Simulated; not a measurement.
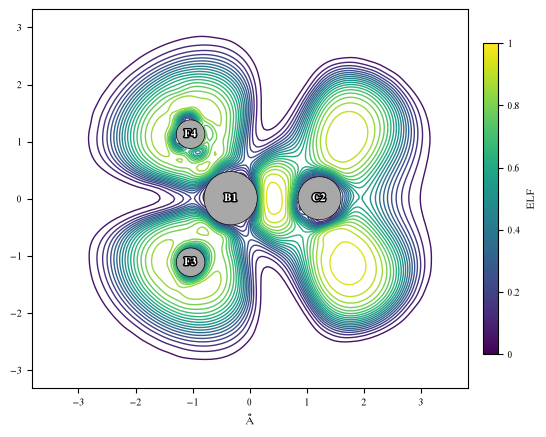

Figure 1: CH3BF2···HCl. Electron localisation function on the plane of atoms C2, B1 and F4. Grey discs cover the atomic cores.

The reactant side of a reaction path; geometry: PBE0-D4/def2-TZVP.

The calculation used RKS PBE0-D4/def2-TZVPP.

```json
{"atom": "B", "x (Å)": "-0.9898", "y (Å)": "-0.3860", "z (Å)": "0.2030"}
{"atom": "C", "x (Å)": "-0.3881", "y (Å)": "0.9713", "z (Å)": "-0.2636"}
{"atom": "F", "x (Å)": "-1.3844", "y (Å)": "-1.3108", "z (Å)": "-0.6572"}
{"atom": "F", "x (Å)": "-1.2022", "y (Å)": "-0.6565", "z (Å)": "1.4807"}
{"atom": "H", "x (Å)": "2.7573", "y (Å)": "-0.8127", "z (Å)": "0.0040"}
{"atom": "Cl", "x (Å)": "1.9966", "y (Å)": "-1.7712", "z (Å)": "0.3775"}
{"atom": "H", "x (Å)": "0.2804", "y (Å)": "1.3983", "z (Å)": "0.4850"}
{"atom": "H", "x (Å)": "0.1334", "y (Å)": "0.8786", "z (Å)": "-1.2171"}
{"atom": "H", "x (Å)": "-1.2032", "y (Å)": "1.6889", "z (Å)": "-0.4123"}
```

### Describe what can be read from this map.

The section cuts through B, C and F sites. B–F (1.32 Å): the ELF peaks at about 0.85 between the atoms (a shared but strongly polarised pair). C–B (1.56 Å): the ELF peaks at about 1 between the atoms (localised, covalent bonding). The ELF also peaks beside F3 and F4, away from the bonds: lone-pair regions.

The PBE0-D4/def2-TZVPP run behind this (9 atoms in its input) took 2.2 s of wall time on 4 threads of Intel Xeon at 2.7 GHz. Launch command: `dft run in.yaml --threads 4 --pin off --events-out ev --progress --plain --max-ram 9574MiB`. The host was shared with other jobs. The program was a development build.
